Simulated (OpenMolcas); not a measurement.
# triplet AlH2F: a chain of runs

Aim: a single-point energy (UHF/STO-3G), then the energy (CASSCF(2,2)/STO-3G), then the energy (CASPT2(2,2)/STO-3G), then a single-point energy (SC-NEVPT2(2,2)/STO-3G), then the energy (MRCI(2,2)/STO-3G) of triplet AlH2F. 

Program for the calculation: OpenMolcas 26.06.

## (1) The system as given

The species is AlH2F (4 atoms), meant as a triplet with charge 0. SMILES of the parent species: `[F][AlH2]`. The shape comes from GFN2-xTB, which is rough for such elements, and wasn't checked as a minimum. That shape belongs to the parent species and isn't relaxed for this state.

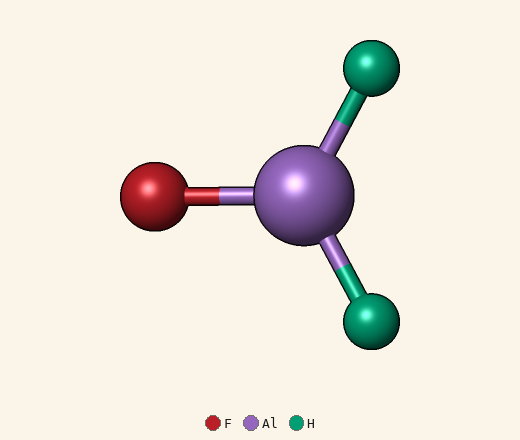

Viewed from a chosen angle; fluorine red, aluminium purple, hydrogen teal.

## (2) A single-point energy at UHF/STO-3G (run 1)

step1.inp

```
>>> EXPORT MOLCAS_PRINT=2

&gateway
  baslib=$CurrDir
  coord
  4
  angstrom
  F       -0.346380      -0.014980       1.565240
  Al       0.008310       0.000330      -0.037310
  H       -0.387000      -1.197700      -0.898540
  H        0.725070       1.212360      -0.629380
  basis=STO-3G
  group=NoSym

&seward

&scf
  uhf
  spin=3
  scramble=0.25
  prorbitals=1 1
```

The basis set STO-3G is read from a file made from the Basis Set Exchange's data (not shown).

Launch:

```bash
$ export MOLCAS_MEM=1860
$ pymolcas step1.inp > step1.log
```

The log of the run:

```text
--- Start Module: gateway ---
[...]
--- Stop Module: gateway /rc=_RC_ALL_IS_WELL_ ---
--- Start Module: seward ---
[...]
      Basis functions           16
--- Stop Module: seward /rc=_RC_ALL_IS_WELL_ ---
--- Start Module: scf ---
[...]
       Convergence after  58 Iterations
[...]
::    Total SCF energy                               -337.9461020624
[...]
      Total spin, S                                     1.0056331177
[...]
      Total electronic charge=   24.000000
      Total            charge=   -0.000000
[...]
      Dipole Moment (debye):
      Origin of the operator (angstrom)=   -0.1253   -0.0054    0.5665
                   X= -8.8790E-01               Y= -3.7926E-02               Z=  4.0078E+00           Total=  4.1051E+00
      Quadrupole Moment (debye*angstrom):
[...]
--- Stop Module: scf /rc=_RC_ALL_IS_WELL_ ---
[...]
```

Wall time 2.6 s (1 thread of Arm Neoverse V1, shared host); peak memory 0.37 GiB.

## (3) The energy at CASSCF(2,2)/STO-3G (run 2)

step2.inp

```
&GATEWAY
 BASLIB
 $CurrDir
 COORD
 4
 angstrom
 F       -0.346380      -0.014980       1.565240
 Al       0.008310       0.000330      -0.037310
 H       -0.387000      -1.197700      -0.898540
 H        0.725070       1.212360      -0.629380
 BASIS
 STO-3G
 GROUP
 NoSym

&SEWARD

&RASSCF
 FILEORB
 $CurrDir/step1.UnaOrb
 SPIN
 3
 NACTEL
 2 0 0
 INACTIVE
 11
 RAS2
 2
 ORBLISTING
 Nothing
 ORBAPPEAR
 Compact
```

The basis set STO-3G is read from a file made from the Basis Set Exchange's data (not shown).

Launch:

```bash
$ export MOLCAS_MEM=1860
$ pymolcas step2.inp > step2.log
```

The log of the run:

```text
--- Start Module: gateway ---
[...]
--- Stop Module: gateway /rc=_RC_ALL_IS_WELL_ ---
--- Start Module: seward ---
[...]
      Basis functions           16
--- Stop Module: seward /rc=_RC_ALL_IS_WELL_ ---
--- Start Module: rasscf ---
[...]
      Number of active orbitals                  2
[...]
      Spin quantum number                      1.0
[...]
      Active orbitals                            2
[...]
      Number of CSFs                             1
[...]
      Number of root(s) required                 1
[...]
      Convergence after 10 iterations
[...]
      printout of CI-coefficients larger than  0.05 for root  1
      energy=    -337.943115
      conf/sym  11     Coeff  Weight
             1  uu   1.00000 1.00000
      Natural orbitals and occupation numbers for root  1
      sym 1:   1.000000   1.000000
      ************************************************************************************************************************
      *                                                    Final results                                                     *
[...]
::    RASSCF root number  1 Total energy:   -337.94311494
[...]
      Total electronic charge=   24.000000
      Total            charge=   -0.000000
[...]
      Dipole Moment (debye):
      Origin of the operator (angstrom)=   -0.1253   -0.0054    0.5665
                   X= -8.7551E-01               Y= -3.7169E-02               Z=  3.9498E+00           Total=  4.0458E+00
      Quadrupole Moment (debye*angstrom):
[...]
--- Stop Module: rasscf /rc=_RC_ALL_IS_WELL_ ---
[...]
```

Wall time 1.7 s (1 thread of Arm Neoverse V1, shared host); peak memory 0.37 GiB.

## (4) A single-point energy at CASPT2(2,2)/STO-3G (run 3)

step3.inp

```
>>> EXPORT MOLCAS_PRINT=2

&GATEWAY
 BasLib=$CurrDir
 Coord
 4
 angstrom
 F       -0.346380      -0.014980       1.565240
 Al       0.008310       0.000330      -0.037310
 H       -0.387000      -1.197700      -0.898540
 H        0.725070       1.212360      -0.629380
 Basis=STO-3G
 Group=NoSym

&SEWARD

&RASSCF
 FileOrb=$CurrDir/step2.RasOrb
 Spin=3
 Nactel=2 0 0
 Inactive=11
 Ras2=2
 OrbListing=Nothing
 OrbAppear=Compact

&CASPT2
 Imaginary=0.1
 Frozen=6
```

The basis set STO-3G is read from a file made from the Basis Set Exchange's data (not shown).

Launch:

```bash
$ export MOLCAS_MEM=1860
$ pymolcas step3.inp > step3.log
```

The log of the run:

```text
--- Start Module: gateway ---
[...]
--- Stop Module: gateway /rc=_RC_ALL_IS_WELL_ ---
[...]
      Basis functions           16
[...]
--- Start Module: rasscf ---
[...]
      Number of active orbitals                  2
[...]
      Spin quantum number                      1.0
[...]
      Active orbitals                            2
[...]
      Number of CSFs                             1
[...]
      Number of root(s) required                 1
[...]
      Convergence after  4 iterations
[...]
      printout of CI-coefficients larger than  0.05 for root  1
      energy=    -337.943115
      conf/sym  11     Coeff  Weight
             1  uu   1.00000 1.00000
      Natural orbitals and occupation numbers for root  1
      sym 1:   1.000000   1.000000
      ************************************************************************************************************************
      *                                                    Final results                                                     *
[...]
::    RASSCF root number  1 Total energy:   -337.94311494
[...]
      Total electronic charge=   24.000000
      Total            charge=   -0.000000
[...]
      Dipole Moment (debye):
      Origin of the operator (angstrom)=   -0.1253   -0.0054    0.5665
                   X= -8.7553E-01               Y= -3.7159E-02               Z=  3.9498E+00           Total=  4.0458E+00
      Quadrupole Moment (debye*angstrom):
[...]
--- Stop Module: rasscf /rc=_RC_ALL_IS_WELL_ ---
--- Start Module: caspt2 ---
[...]
 ###    WARNING: User changed nr of frozen orbitals.                         ###
 ###############################################################################
[...]
      E2 (Variational):          -0.0328811053
      Total energy:            -337.9759960432
[...]
      Reference weight:           0.98187
[...]
::    CASPT2 Root  1     Total energy:   -337.97599604
[...]
--- Stop Module: caspt2 /rc=_RC_ALL_IS_WELL_ ---
[...]
```

It took 1.7 s on 1 thread of Arm Neoverse V1, shared host; peak memory 0.37 GiB.

## (5) A single-point energy at SC-NEVPT2(2,2)/STO-3G (run 4)

step4.input

```
&GATEWAY
BASLIB = $CurrDir
COORD
4
angstrom
F       -0.346380      -0.014980       1.565240
Al       0.008310       0.000330      -0.037310
H       -0.387000      -1.197700      -0.898540
H        0.725070       1.212360      -0.629380
BASIS = STO-3G
GROUP = NoSym
&SEWARD
&RASSCF
FILEORB = $CurrDir/step2.RasOrb
SPIN = 3
NACTEL = 2 0 0
INACTIVE = 11
RAS2 = 2
ORBLISTING = Nothing
ORBAPPEAR = Compact
&CASPT2
SC-NEVPT2
FROZEN = 6
```

The basis set STO-3G is read from a file made from the Basis Set Exchange's data (not shown).

Launch:

```bash
$ export MOLCAS_MEM=1860
$ pymolcas step4.input > step4.log
```

The log of the run:

```text
--- Start Module: gateway ---

                                              &GATEWAY

                       available to each process: 1.9 GB of memory, 1 thread

 Basis Set     1 Label: F.STO-3G
 Basis set is read from library:.
 basistype.tbl is not found

 Basis Set     2 Label: AL.STO-3G
 Basis set is read from library:.
 basistype.tbl is not found

 Basis Set     3 Label: H.STO-3G
 Basis set is read from library:.
 basistype.tbl is not found

++    Symmetry information:
      ---------------------

                    Character Table for C1

                             E
                    a        1  x, y, xy, Rz, z, xz, Ry, yz, Rx, I
--

++    Basis set information:
      ----------------------

      Basis set label: F.STO-3G.........

[... 193 lines left out ...]
                                         RASSCF iterations: Energy and convergence statistics
[... 19 lines left out ...]
      printout of CI-coefficients larger than  0.05 for root  1
[... 4 lines left out ...]
      Natural orbitals and occupation numbers for root  1
[... 10 lines left out ...]
      RASSCF energy for state  1                   -337.94311494
[... 13 lines left out ...]
      Von Neumann Entropy (Root   1) =  1.00000
[... 57 lines left out ...]
      Spin density orbitals for root   1 are written to the SPDORB.1 file
[... 74 lines left out ...]
 Compute H0 matrices for state    1
[... 4 lines left out ...]
********************************************************************************
  NEVPT2 EQUATION SOLUTION
--------------------------------------------------------------------------------
 ###############################################################################
 ###    Location: AixRd                                                      ###
 ###    File: LUCIEX                                                         ###
 ###    Premature abort while reading buffer from disk                       ###
 ###    End of file reached                                                  ###
 ###############################################################################

--- Stop Module: caspt2 /rc=-6 ---

.########################.
.# Non-zero return code #.
.########################.

    Timing: Wall=1.47 User=1.13 System=0.34
```

Run time: 1.7 s. Hardware: 1 thread of Arm Neoverse V1, shared host; peak memory 0.37 GiB.

The program stopped with an error.

## (6) The energy at MRCI(2,2)/STO-3G (run 5)

step5.input

```
&gateway
baslib=$CurrDir
coord
4
angstrom
F       -0.346380      -0.014980       1.565240
Al       0.008310       0.000330      -0.037310
H       -0.387000      -1.197700      -0.898540
H        0.725070       1.212360      -0.629380
basis=STO-3G
group=NoSym
&seward
&rasscf
fileorb=$CurrDir/step2.RasOrb
spin=3
nactel=2 0 0
inactive=11
ras2=2
orblisting=Nothing
orbappear=Compact
&motra
lumorb
frozen=6
&guga
electrons=12
spin=3
inactive=5
active=2
ciall=1
&mrci
sdci
```

The basis set STO-3G is read from a file made from the Basis Set Exchange's data (not shown).

Launch:

```bash
$ export MOLCAS_MEM=1860
$ pymolcas step5.input > step5.log
```

The log of the run:

```text
--- Start Module: gateway ---
[...]
--- Stop Module: gateway /rc=_RC_ALL_IS_WELL_ ---
[...]
      Basis functions           16
[...]
      Number of active orbitals                  2
[...]
      Spin quantum number                      1.0
[...]
      Active orbitals                            2
[...]
      Number of CSFs                             1
[...]
      Number of root(s) required                 1
[...]
      Convergence after  4 iterations
[...]
      printout of CI-coefficients larger than  0.05 for root  1
      energy=    -337.943115
      conf/sym  11     Coeff  Weight
             1  uu   1.00000 1.00000
      Natural orbitals and occupation numbers for root  1
      sym 1:   1.000000   1.000000
      ************************************************************************************************************************
      *                                                    Final results                                                     *
[...]
::    RASSCF root number  1 Total energy:   -337.94311494
[...]
      Dipole Moment (debye):
      Origin of the operator (angstrom)=   -0.1253   -0.0054    0.5665
                   X= -8.7553E-01               Y= -3.7159E-02               Z=  3.9498E+00           Total=  4.0458E+00
      Quadrupole Moment (debye*angstrom):
[...]
      *** WARNING: Default frozen orbitals is overwritten by user input.
      *** Default values:   3
[...]
--- Start Module: guga ---
[...]
--- Stop Module: guga /rc=_RC_ALL_IS_WELL_ ---
--- Start Module: mrci ---
[...]
       (But an ACPF correction will be computed)
       USE THE DEFAULT ACPF G-VALUE GFAC=  0.16666666666666666
[...]
                      CI ENERGY:  -337.99932561
[...]
                ACPF CORRECTION:    -0.00555142
[...]
      Total electronic charge=   24.000000
      Total            charge=   -0.000000
[...]
     ACPF CORRECTION:     -0.00555142
[...]
  CI State   1     Total energy:   -337.99932561     QDav:     -0.00679594     QACPF:     -0.00555142
[...]
--- Stop Module: mrci /rc=_RC_ALL_IS_WELL_ ---
[...]
```

Run time: 1.8 s. Hardware: 1 thread of Arm Neoverse V1, shared host; peak memory 0.37 GiB.

## (7) Results

| quantity | value |
| --- | --- |
| run 1, UHF/STO-3G: total energy | -337.94610 Eh |
| run 1, UHF/STO-3G: dipole moment | 4.11 D |
| run 1, UHF/STO-3G: HOMO energy (highest over α and β) | 0.07 eV |
| run 1, UHF/STO-3G: LUMO energy (lowest over α and β) | 2.93 eV |
| run 1, UHF/STO-3G: ⟨S²⟩ | 2.017 |
| run 2, CASSCF(2,2)/STO-3G: total energy | -337.94311 Eh |
| run 2, CASSCF(2,2)/STO-3G: dipole moment (CASSCF density) | 4.05 D |
| run 3, CASPT2(2,2)/STO-3G: total energy | -337.97600 Eh |
| run 3, CASPT2(2,2)/STO-3G: dipole moment (CASSCF density) | 4.05 D |
| run 5, MRCI(2,2)/STO-3G: total energy | -337.99933 Eh |
| run 5, MRCI(2,2)/STO-3G: dipole moment (CASSCF density) | 4.05 D |
| run 4, SC-NEVPT2(2,2)/STO-3G | no result (crashed) |

Mulliken charges (run 1, UHF/STO-3G) run from -0.26 on H3 to +0.37 on Al2. Mulliken charges (run 5, MRCI(2,2)/STO-3G) of the CASSCF density run from -0.26 on H3 to +0.37 on Al2; they depend strongly on the basis. 1 of the 5 runs did not end normally.
